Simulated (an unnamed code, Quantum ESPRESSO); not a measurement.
# Mode couplings of Ta (Im-3m) in a second program

Aim: mode couplings and λ of Ta (Im-3m) by double-delta sums in Quantum ESPRESSO.

Main program and level: the unnamed code and Quantum ESPRESSO 7.5; DFT PBE, scalar-relativistic, plane waves, PAW; PAW set soft_1, in the first sound run; inputs show where later runs differ.

## 1. The starting structure

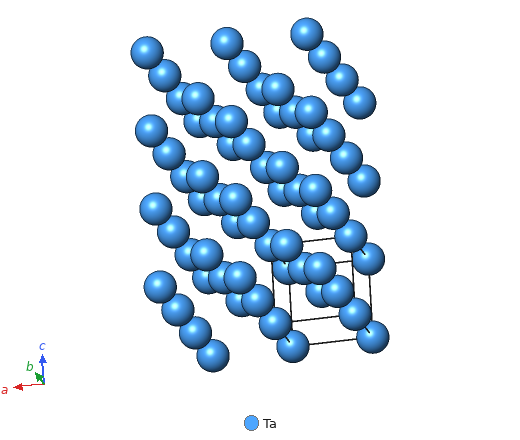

The starting structure, seen from a free direction (tantalum blue). 2×3×3 cells are drawn. This picture shows the conventional cell, with its axes. Some periodic images of atoms are drawn too.

## 2. Relaxation

Lattice constant and positions set the bands and the force constants, so the cell is relaxed first.

Input file input.yaml:

```yaml
crystal:
  lattice:
    - [-1.65128, 1.65128, 1.65128]
    - [1.65128, -1.65128, 1.65128]
    - [1.65128, 1.65128, -1.65128]
  atoms:
    - { symbol: Ta, position: [0.0, 0.0, 0.0] }
kpoints:
  mp_grid: { grid: [12, 12, 12] }
hamiltonian:
  xc: pbe
  pseudopotentials: { kind: paw, paw: { folder: soft_1 } }
scf:
  occupations: { method: gaussian, width: 0.1 }
output:
  forces: true
  stress: true
  eigenvalues: true
relax:
  adjacent_minimum: "off"
  f_tol: 0.005
  max_steps: 80
  cell: { stress_tol: 0.05 }
```

Launch:

```bash
> dft run input.yaml --threads 4 --pin off --max-ram 12288MiB --backend cpu --events-out ev --progress --plain --runs-dir out
```

Numbers of over 12 decimals in the logs are rounded to 6 here.

The program printed:

```text
[the first part of the log is left out]
  E_local      = -554.377183  (includes V_loc(G=0)·N_el)
  E_nonlocal   = -11.010895
  E_hartree    = 200.224055
  E_xc         = -321.127762
  E_vxc        = -233.480095  (∫ρ·V_xc dr)
  E_paw        = -8304.618929  (= ΣΔE_a)
  E_vpaw       = -103.036893  (= ΣTr[D̂ρ^β])
  E_aug_tail   = 0.000091  (compensation charges beyond the density's cutoff)
  E_ewald      = -1335.476696
  E_smearing   = -0.010106  (= −TS)
  E_closure    = 0.000000  (closes the sum)
  Σ components = -9933.228444   (vs F -9933.228444, Δ=0.00e0)
--- Forces (eV/Å), atoms counted from 1 ---
  atom   1  Ta     0.00000000     0.00000000     0.00000000
  max |Σ_I F_I| component: 2.88e-32 eV/Å
--- Stress (GPa, compression-positive) ---
       -0.001125      -0.000000      -0.000000
       -0.000000      -0.001125      -0.000000
        0.000000       0.000000      -0.001125
  P = ⅓ Tr σ = -0.0011 GPa (-0.011 kbar)
--- Band table (eV; the first three rows and the last of 72) ---
  k-point 0: bands = ["-48.8464", "-14.7876", "-14.7876", "-14.7876", "10.3865", "18.9968", "18.9968", "18.9968", "22.2308", "22.2308", "32.7890"]
  k-point 1: bands = ["-48.8390", "-14.8698", "-14.8131", "-14.7880", "10.6897", "18.8010", "18.9320", "19.2954", "21.9310", "22.2318", "33.0548"]
  k-point 2: bands = ["-48.8190", "-15.0895", "-14.8820", "-14.7892", "11.5277", "18.3121", "18.6244", "20.1702", "21.5584", "22.2699", "33.5109"]
  k-point 71: bands = ["-48.6543", "-15.5806", "-15.5806", "-15.5806", "14.5199", "14.5199", "25.0154", "25.0154", "25.0154", "26.7428", "26.7428"]
--- Relaxed structure (4 steps of the walk, 3 accepted, 1 SCFs on fresh bases) ---
  F+E_penalty+E_count = -9933.22844369 eV   max|allowed force component| = 0.000e0 eV/Å   (the final SCF, on the basis selected at the relaxed cell)
  cell:  # Å, volume = 18.2270 Å³
    - [-1.657876, 1.657876, 1.657876]
    - [1.657876, -1.657876, 1.657876]
    - [1.657876, 1.657876, -1.657876]
  atoms:
    - { symbol: Ta, position: [0.0, 0.0, 0.0] }
```

Elapsed: 1.5 s, on 4 threads of Arm Neoverse V1, shared host; peak memory 0.28 GiB.

Relaxation path:

| step | energy less that of the first step (eV) | largest force component (eV/Å) | pressure (GPa) | volume (Å³) |
| --- | --- | --- | --- | --- |
| 1 | 0.0000 | 0.0000 | 2.23 | 18.01 |
| 2 | 0.0090 | 0.0000 | -5.47 | 18.82 |
| 3 | -0.0014 | 0.0000 | -0.09 | 18.24 |
| 4 | -0.0014 | 0.0000 | 0.00 | 18.23 |
| 5 | -0.0015 | 0.0000 | 0.00 | 18.23 |

The log counts 1 steps on a newly chosen plane-wave basis, not all of them marked here; energy and pressure can jump at such steps. Relaxation step 2 was tried and not accepted.

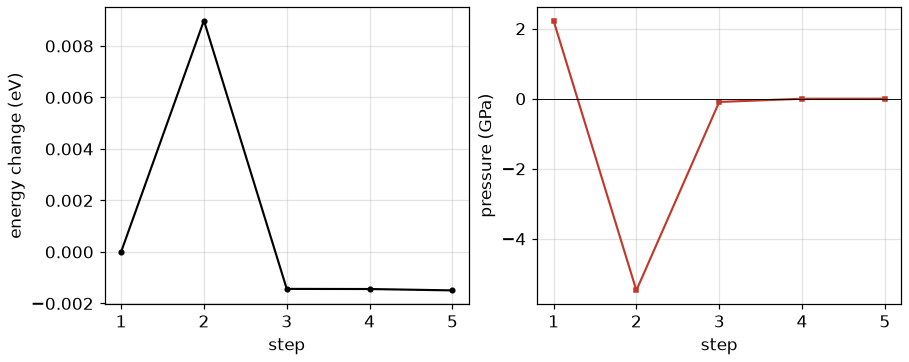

Energy and pressure along the relaxation.

| conventional cell, symmetrised | before | after | change |
| --- | --- | --- | --- |
| a (Å) | 3.303 | 3.316 | +0.4 % |
| b (Å) | 3.303 | 3.316 | +0.4 % |
| c (Å) | 3.303 | 3.316 | +0.4 % |
| volume (Å³/atom) | 18.01 | 18.23 | +1.2 % |

The relaxed structure:

```cif
data_structure
_symmetry_space_group_name_H-M 'P 1'
_symmetry_Int_Tables_number 1
_cell_length_a 2.8715
_cell_length_b 2.8715
_cell_length_c 2.8715
_cell_angle_alpha 109.471
_cell_angle_beta 109.471
_cell_angle_gamma 109.471
_cell_volume 18.23
loop_
_atom_site_label
_atom_site_type_symbol
_atom_site_fract_x
_atom_site_fract_y
_atom_site_fract_z
_atom_site_occupancy
Ta1 Ta 0.00000 0.00000 0.00000 1
```

Numbers from this step:

```
pressure          : -0.001125 GPa
volume per atom   : 18.23 Å³/atom
metallic on mesh  : yes
gap on the k-mesh : 0 eV
```

The largest force is now zero by symmetry and the largest stress component 0.0011 GPa.

## 3. Ground state with pw.x

ph.x needs a tightly converged ground state on the same k mesh; the cell is that of the step before.

This step: DFT PBE, scalar-relativistic, plane waves, GBRV ultrasoft pseudopotentials (Quantum ESPRESSO 7.5).

Input file pw.in:

```
 &control
    calculation='scf',
    prefix='x',
    outdir='./tmp',
    pseudo_dir='./pseudo',
    tprnfor=.true.,
    tstress=.true.,
 /
 &system
    ibrav=0,
    nat=1,
    ntyp=1,
    ecutwfc=45.0,
    ecutrho=360.0,
    occupations='smearing',
    smearing='fd',
    degauss=0.00734986,
    nbnd=14,
 /
 &electrons
    conv_thr=1.0d-11,
    mixing_beta=0.5,
 /
ATOMIC_SPECIES
 Ta    180.9479  Ta.upf
CELL_PARAMETERS angstrom
    -1.657876267    1.657876267    1.657876267
     1.657876267   -1.657876267    1.657876267
     1.657876267    1.657876267   -1.657876267
ATOMIC_POSITIONS crystal
 Ta     0.000000000   0.000000000   0.000000000
K_POINTS automatic
 12 12 12 0 0 0
```

Launch:

```bash
> OMP_NUM_THREADS=1 mpirun -n 4 pw.x -nk 4 -in pw.in > pw.x.log
```

The program printed:

```text
Program PWSCF v.7.5

     This program is part of the open-source Quantum ESPRESSO suite
     for quantum simulation of materials; please cite
         "P. Giannozzi et al., J. Phys.:Condens. Matter 21 395502 (2009);
         "P. Giannozzi et al., J. Phys.:Condens. Matter 29 465901 (2017);
         "P. Giannozzi et al., J. Chem. Phys. 152 154105 (2020);
     in publications or presentations arising from this work. More details at

     Message from routine setup:
     using ibrav=0 with symmetry is DISCOURAGED, use correct ibrav instead

     G-vector sticks info
     --------------------
     sticks:   dense  smooth     PW     G-vecs:    dense   smooth      PW
     Sum         801     399    159                14243     5017    1253

     Using Slab Decomposition

     bravais-lattice index     =            0
     lattice parameter (alat)  =       5.4264  a.u.
     unit-cell volume          =     123.0022 (a.u.)^3
     number of atoms/cell      =            1
     number of atomic types    =            1
     number of electrons       =        13.00
     number of Kohn-Sham states=           14
     kinetic-energy cutoff     =      45.0000  Ry
     charge density cutoff     =     360.0000  Ry
     scf convergence threshold =      1.0E-11
     mixing beta               =       0.5000
     number of iterations used =            8  plain     mixing
     Exchange-correlation= SLA  PW   PBE  PBE
                           (   1   4   3   4   0   0   0)

     celldm(1)=   5.426398  celldm(2)=   0.000000  celldm(3)=   0.000000
     celldm(4)=   0.000000  celldm(5)=   0.000000  celldm(6)=   0.000000

     crystal axes: (cart. coord. in units of alat)
               a(1) = (  -0.577350   0.577350   0.577350 )
               a(2) = (   0.577350  -0.577350   0.577350 )
               a(3) = (   0.577350   0.577350  -0.577350 )

     reciprocal axes: (cart. coord. in units 2 pi/alat)
               b(1) = ( -0.000000  0.866025  0.866025 )
               b(2) = (  0.866025 -0.000000  0.866025 )
               b(3) = (  0.866025  0.866025  0.000000 )

     PseudoPot. # 1 for Ta read from file:
     ./pseudo/Ta.upf
     Pseudo is Ultrasoft + core correction, Zval = 13.0
     Using radial grid of  921 points,  7 beta functions with:
                l(1) =   0
                l(2) =   0
                l(3) =   1
                l(4) =   1
                l(5) =   2
                l(6) =   2
                l(7) =   3
     Q(r) pseudized with  6 coefficients,  rinner =    1.300   1.300   1.300
                                                       1.300   1.300   1.300
                                                       1.300

     atomic species   valence    mass     pseudopotential
     Ta               13.00   180.94790     Ta( 1.00)

     48 Sym. Ops., with inversion, found

   Cartesian axes

     site n.     atom                  positions (alat units)
         1        Ta     tau(   1) = (   0.0000000   0.0000000   0.0000000  )

     number of k points=    72  Fermi-Dirac smearing, width (Ry)=  0.0073
                       cart. coord. in units 2pi/alat
        k(    1) = (   0.0000000   0.0000000   0.0000000), wk =   0.0011574
        k(    2) = (   0.0721688   0.0721688   0.0000000), wk =   0.0138889
        k(    3) = (   0.1443376   0.1443376   0.0000000), wk =   0.0138889
        k(    4) = (   0.2165064   0.2165064   0.0000000), wk =   0.0138889
        k(    5) = (   0.2886751   0.2886751   0.0000000), wk =   0.0138889
        k(    6) = (   0.3608439   0.3608439   0.0000000), wk =   0.0138889
        k(    7) = (  -0.4330127  -0.4330127   0.0000000), wk =   0.0069444
        k(    8) = (   0.1443376   0.0721688   0.0721688), wk =   0.0277778
        k(    9) = (   0.2165064   0.1443376   0.0721688), wk =   0.0555556
        k(   10) = (   0.2886751   0.2165064   0.0721688), wk =   0.0555556
        k(   11) = (   0.3608439   0.2886751   0.0721688), wk =   0.0555556
        k(   12) = (   0.4330127   0.3608439   0.0721688), wk =   0.0555556
        k(   13) = (   0.2886751   0.1443376   0.1443376), wk =   0.0277778
        k(   14) = (   0.3608439   0.2165064   0.1443376), wk =   0.0555556
        k(   15) = (   0.4330127   0.2886751   0.1443376), wk =   0.0555556
        k(   16) = (   0.5051815   0.3608439   0.1443376), wk =   0.0277778
[...]
k(   65) = (  -0.7216878  -0.1443376  -0.1443376), wk =   0.0092593
        k(   66) = (  -0.0000000  -0.0000000   0.5773503), wk =   0.0069444
        k(   67) = (   0.0000000  -0.0721688   0.6495191), wk =   0.0277778
        k(   68) = (  -0.8660254  -0.1443376  -0.1443376), wk =   0.0138889
        k(   69) = (  -0.7938566  -0.0721688  -0.1443376), wk =   0.0277778
        k(   70) = (   0.0000000   0.0000000   0.7216878), wk =   0.0069444
        k(   71) = (  -0.8660254  -0.0721688  -0.0721688), wk =   0.0138889
        k(   72) = (  -0.8660254  -0.8660254  -0.8660254), wk =   0.0011574

     Dense  grid:    14243 G-vectors     FFT dimensions: (  36,  36,  36)

     Smooth grid:     5017 G-vectors     FFT dimensions: (  24,  24,  24)

     Initial potential from superposition of free atoms

     starting charge      12.9989, renormalised to      13.0000

     negative rho (up, down):  9.381E-02 0.000E+00
     Starting wfcs are   13 randomized atomic wfcs +    1 random wfcs

     Self-consistent Calculation

     iteration #  1     ecut=    45.00 Ry     beta= 0.50
     Davidson diagonalization with overlap
     ethr =  1.00E-02,  avg # of iterations =  4.2

     Threshold (ethr) on eigenvalues was too large:
     Diagonalizing with lowered threshold

     Davidson diagonalization with overlap
     ethr =  1.87E-04,  avg # of iterations =  1.6

     negative rho (up, down):  9.602E-02 0.000E+00

     total energy              =    -141.88036500 Ry
     estimated scf accuracy    <       0.02468952 Ry

     iteration #  2     ecut=    45.00 Ry     beta= 0.50
     Davidson diagonalization with overlap
     ethr =  1.90E-04,  avg # of iterations =  1.6

     negative rho (up, down):  9.775E-02 0.000E+00

     total energy              =    -141.88257268 Ry
     estimated scf accuracy    <       0.00167943 Ry

     iteration #  3     ecut=    45.00 Ry     beta= 0.50
     Davidson diagonalization with overlap
     ethr =  1.29E-05,  avg # of iterations =  1.9

     negative rho (up, down):  9.881E-02 0.000E+00

     total energy              =    -141.88274855 Ry
     estimated scf accuracy    <       0.00013466 Ry

     iteration #  4     ecut=    45.00 Ry     beta= 0.50
[...]
k =-0.4330-0.4330 0.0000 (   630 PWs)   bands (ev):

   -48.6884 -15.8600 -15.0963 -14.7373  14.0512  16.8732  19.8949  22.2235
    23.2401  26.0727  29.9163  30.0288  34.7191  39.8799

          k = 0.1443 0.0722 0.0722 (   633 PWs)   bands (ev):

   -48.7770 -14.9628 -14.7837 -14.7509  11.3785  18.6560  18.7552  20.0442
    21.6396  22.4522  33.6170  34.4323  34.7690  39.6057

          k = 0.2165 0.1443 0.0722 (   624 PWs)   bands (ev):

   -48.7534 -15.2053 -14.8659 -14.7599  12.3902  18.1243  18.3124  21.2064
    21.4450  22.6535  33.9021  35.0608  35.9458  38.9494

          k = 0.2887 0.2165 0.0722 (   628 PWs)   bands (ev):

   -48.7260 -15.4720 -14.9703 -14.7636  13.4969  17.5718  18.0195  21.6692
    22.8305  22.8830  32.5399  33.9148  37.6079  38.5876

          k = 0.3608 0.2887 0.0722 (   629 PWs)   bands (ev):

   -48.7022 -15.6942 -15.0608 -14.7661  14.1438  17.1616  18.4549  22.0655
    23.0956  24.6491  30.9812  31.8420  36.4744  39.9769

          k = 0.4330 0.3608 0.0722 (   625 PWs)   bands (ev):

   -48.6884 -15.8191 -15.1127 -14.7674  14.2723  16.9451  19.3339  22.1421
    23.3578  26.1074  29.7456  30.6496  34.8152  40.0577

          k = 0.2887 0.1443 0.1443 (   626 PWs)   bands (ev):

   -48.7297 -15.4131 -14.9464 -14.7994  13.4618  17.6674  17.8626  21.3573
    22.6969  23.0099  33.1080  34.7548  36.6311  37.5078

          k = 0.3608 0.2165 0.1443 (   627 PWs)   bands (ev):

   -48.7059 -15.5974 -15.0655 -14.8171  14.4527  17.2360  17.7907  21.6520
    23.1586  24.5403  31.3487  33.6397  35.6977  37.8731

          k = 0.4330 0.2887 0.1443 (   627 PWs)   bands (ev):

   -48.6884 -15.7212 -15.1654 -14.8245  14.8482  17.0520  18.2963  22.0011
    23.2797  26.3413  29.5551  32.0936  34.6612  39.5031

          k = 0.5052 0.3608 0.1443 (   622 PWs)   bands (ev):

   -48.6820 -15.7643 -15.2035 -14.8268  14.8827  16.9943  18.7226  22.0213
    23.5135  27.2472  28.5894  31.5131  34.2071  39.8252

          k = 0.4330 0.2165 0.2165 (   625 PWs)   bands (ev):

[...]
k =-0.0000-0.0000 0.1443 (   631 PWs)   bands (ev):

[...]
k = 0.0000-0.0722 0.2165 (   631 PWs)   bands (ev):

[...]
k = 0.0000-0.1443 0.2887 (   624 PWs)   bands (ev):

[...]
k = 0.0722-0.0722 0.2887 (   622 PWs)   bands (ev):

[...]
k =-0.0000-0.2165 0.3608 (   627 PWs)   bands (ev):

[...]
k = 0.0722-0.1443 0.3608 (   626 PWs)   bands (ev):

[...]
k = 0.0000-0.2887 0.4330 (   632 PWs)   bands (ev):

[...]
k = 0.0722-0.2165 0.4330 (   626 PWs)   bands (ev):

[...]
k = 0.1443-0.1443 0.4330 (   625 PWs)   bands (ev):

[...]
k =-0.8660-0.3608-0.3608 (   628 PWs)   bands (ev):

[...]
k =-0.7939-0.2887-0.3608 (   624 PWs)   bands (ev):

[...]
k =-0.7217-0.2165-0.3608 (   621 PWs)   bands (ev):

[...]
k =-0.7217-0.2887-0.2887 (   619 PWs)   bands (ev):

[...]
k =-0.6495-0.2165-0.2887 (   625 PWs)   bands (ev):

[...]
k = 0.2887 0.2887 0.2887 (   619 PWs)   bands (ev):

[...]
k = 0.3608 0.3608 0.2887 (   626 PWs)   bands (ev):

[...]
k = 0.4330 0.4330 0.2887 (   634 PWs)   bands (ev):

[...]
k = 0.0000 0.0000 0.2887 (   615 PWs)   bands (ev):

[...]
k = 0.4330 0.3608 0.3608 (   633 PWs)   bands (ev):

[...]
k = 0.0000-0.0722 0.3608 (   621 PWs)   bands (ev):

[...]
k =-0.0000-0.1443 0.4330 (   628 PWs)   bands (ev):

[...]
k = 0.0722-0.0722 0.4330 (   622 PWs)   bands (ev):

[...]
k = 0.0000-0.2165 0.5052 (   625 PWs)   bands (ev):

[...]
k = 0.0722-0.1443 0.5052 (   625 PWs)   bands (ev):

[...]
k =-0.8660-0.2887-0.2887 (   636 PWs)   bands (ev):

[...]
k =-0.7939-0.2165-0.2887 (   630 PWs)   bands (ev):

[...]
k =-0.7217-0.1443-0.2887 (   625 PWs)   bands (ev):

[...]
k =-0.7217-0.2165-0.2165 (   624 PWs)   bands (ev):

[...]
k = 0.4330 0.4330 0.4330 (   664 PWs)   bands (ev):

[...]
k = 0.0000 0.0000 0.4330 (   619 PWs)   bands (ev):

[...]
k =-0.0000-0.0722 0.5052 (   627 PWs)   bands (ev):

[...]
k = 0.0000-0.1443 0.5774 (   626 PWs)   bands (ev):

[...]
k = 0.0722-0.0722 0.5774 (   627 PWs)   bands (ev):

[...]
k =-0.8660-0.2165-0.2165 (   636 PWs)   bands (ev):

[...]
k =-0.7939-0.1443-0.2165 (   630 PWs)   bands (ev):

[...]
k =-0.7217-0.1443-0.1443 (   643 PWs)   bands (ev):

   -48.6353 -15.5469 -15.5469 -15.1859  15.7275  15.7275  19.1321  23.3069
[...]
k =-0.0000-0.0000 0.5774 (   623 PWs)   bands (ev):

   -48.6497 -15.4793 -15.3171 -15.3171  15.6249  15.9344  20.9131  20.9131
[...]
k = 0.0000-0.0722 0.6495 (   636 PWs)   bands (ev):

   -48.6334 -15.5616 -15.3902 -15.3400  15.4206  15.5594  21.3126  21.3426
[...]
k =-0.8660-0.1443-0.1443 (   640 PWs)   bands (ev):

   -48.6275 -15.6066 -15.4167 -15.3326  15.2450  15.4995  21.3377  21.3433
    25.3483  26.6871  28.5580  30.4361  37.1333  39.4375

          k =-0.7939-0.0722-0.1443 (   639 PWs)   bands (ev):

   -48.6227 -15.5616 -15.4870 -15.3550  15.1646  15.2519  21.2314  23.0705
    24.3894  26.8603  28.9881  29.6042  36.6658  39.9267

          k = 0.0000 0.0000 0.7217 (   642 PWs)   bands (ev):

   -48.6181 -15.5187 -15.4649 -15.4649  14.9708  15.0685  22.9809  22.9809
    24.5175  25.2274  29.6661  29.6661  35.4220  40.1713

          k =-0.8660-0.0722-0.0722 (   642 PWs)   bands (ev):

   -48.6125 -15.5426 -15.4920 -15.4699  14.8196  14.8621  23.4753  23.4879
    25.1860  26.8344  27.7892  28.4541  34.9889  40.5590

          k =-0.8660-0.8660-0.8660 (   610 PWs)   bands (ev):

   -48.6070 -15.5185 -15.5185 -15.5185  14.6441  14.6441  25.1288  25.1288
    25.1288  26.8554  26.8554  26.8554  33.8245  41.1318

     the Fermi energy is    18.3758 ev

!    total energy              =    -141.88275236 Ry
     estimated scf accuracy    <          2.4E-12 Ry
     smearing contrib. (-TS)   =      -0.00364888 Ry
     internal energy E=F+TS    =    -141.87910348 Ry

     The total energy is F=E-TS. E is the sum of the following terms:
     one-electron contribution =     -15.74238604 Ry
     hartree contribution      =      14.27577381 Ry
     xc contribution           =     -42.25676449 Ry
     ewald contribution        =     -98.15572676 Ry

     convergence has been achieved in   8 iterations

     negative rho (up, down):  9.877E-02 0.000E+00

     Forces acting on atoms (cartesian axes, Ry/au):

     atom    1 type  1   force =     0.00000000    0.00000000    0.00000000

     Total force =     0.000000     Total SCF correction =     0.000000

     Computing stress (Cartesian axis) and pressure

     negative rho (up, down):  9.877E-02 0.000E+00
          total   stress  (Ry/bohr**3)                   (kbar)     P=       -5.14
  -0.00003497   0.00000000   0.00000000           -5.14        0.00        0.00
   0.00000000  -0.00003497   0.00000000            0.00       -5.14        0.00
   0.00000000   0.00000000  -0.00003497            0.00        0.00       -5.14

     Writing all to output data dir ./tmp/x.save/ :
     XML data file, charge density, pseudopotentials, collected wavefunctions

   JOB DONE.
```

This step gave:

```yaml
pressure: -0.514 GPa
```

With these potentials, mesh and smearing the cell is at -0.51 GPa.

[end of part 1 of 5]

[Logs are printed without paths, hosts, clocks, repeated set-up lines and the standing remarks that a program may print on its own settings, such as how far it seeks lower states.]

[Hosts, paths, dates, database ids (printed as entryN), source tags and the programs' standing remarks are cut or masked in the printed files.]
